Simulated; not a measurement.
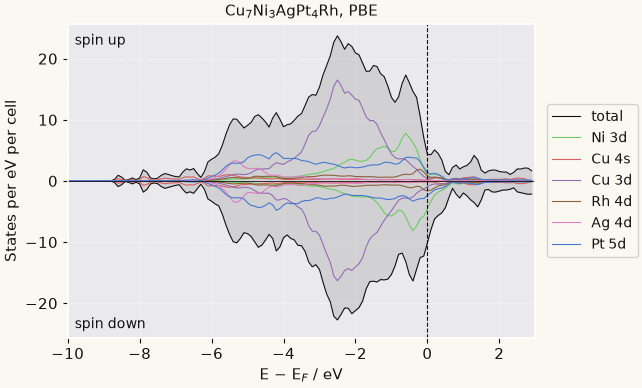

Density of states. Energies are counted from the Fermi level. The partial curves are projected on Löwdin-orthogonalised atomic shells. Spin-down states are drawn negative.

This input was run:

```
crystal:
  lattice:
    - [-3.766401, 3.731941, -3.766886]
    - [3.787859, 3.759246, 3.772733]
    - [3.761296, -3.737788, -3.767628]
  atoms:
    - { symbol: Ni, position: [0.2500556738, 0.2550309533, 0.4985932501], spin: 0.46 }
    - { symbol: Ni, position: [0.4955187788, 0.2595701943, 0.2544214688], spin: 0.35 }
    - { symbol: Ni, position: [0.7506685485, 0.739481162, 0.50010159], spin: 0.19 }
    - { symbol: Cu, position: [0.001655677, 0.2513716295, 0.7577530269] }
    - { symbol: Cu, position: [0.4973439626, 0.0007870562, 0.5003658695] }
    - { symbol: Cu, position: [0.004767139, 0.0084426938, 0.00489297] }
    - { symbol: Cu, position: [0.2521082938, 0.4937850956, 0.2420095285] }
    - { symbol: Cu, position: [0.7515067594, 0.2518081781, 0.0007937648] }
    - { symbol: Cu, position: [0.4959661366, 0.4969805741, 0.0027097059] }
    - { symbol: Cu, position: [0.2453965841, 0.7486172752, 0.9981774102] }
    - { symbol: Rh, position: [0.9975529294, 0.5014306144, 0.4990803015], spin: 0.29 }
    - { symbol: Ag, position: [0.7404890372, 0.9980675052, 0.2550669871] }
    - { symbol: Pt, position: [0.2504239587, 0.0137032367, 0.7612985125] }
    - { symbol: Pt, position: [0.7430373388, 0.4875619778, 0.7395933852] }
    - { symbol: Pt, position: [0.4974804821, 0.7453491682, 0.7367490313] }
    - { symbol: Pt, position: [0.0070141216, 0.7518917699, 0.2504180568] }
basis:
  ecutwfc: 420
kpoints:
  mp_grid: { grid: [4, 4, 4] }
hamiltonian:
  xc: pbe
scf:
  occupations: { method: gaussian, width: 0.1 }
  lower_state_search: "off"
  n_extra_bands: 8
output:
  forces: true
  stress: true
  eigenvalues: true
  populations: true
  dos:
    method: { smearing: { sigma: 0.1, scheme: gaussian } }
    projected: true
    de: 0.02
magnetization:
  spin_polarized: true
```

Run as:
```bash
dft run input.yaml --threads 4 --pin off --max-ram 9216MiB --backend cpu --events-out ev --progress --plain --runs-dir out
```

Q: Metal or insulator, and how many states lie at the Fermi level?

A: It is a metal. The density of states at the Fermi level isn't well fixed here: it changes fast, and within 0.3 eV it runs from 10 to 28 per eV and cell.

Q: Where is the centre of the Ni 3d band?

A: Over the range shown, the centre of the Ni 3d weight lies 1.3 eV below the Fermi level, and about 90 % of the shell is filled. The centres of the two spins are 0.3 eV apart (the exchange splitting).

Q: Is the cell magnetic? Give the net moment.

A: The two spin channels differ: the cell has a net moment of 1.6 μB, with spin up in the majority.

The structure was built from a prototype or by substitution, so it need not be a known phase. The k mesh is coarse for this system. Spin-orbit coupling is left out, which matters for Pt.

The PBE single point behind this (16 atoms in its input) took 4.9 min on 4 threads of Arm Neoverse V2, with a peak memory of 2.2 GiB. The host was shared, so the time is rough. The program was a development build.
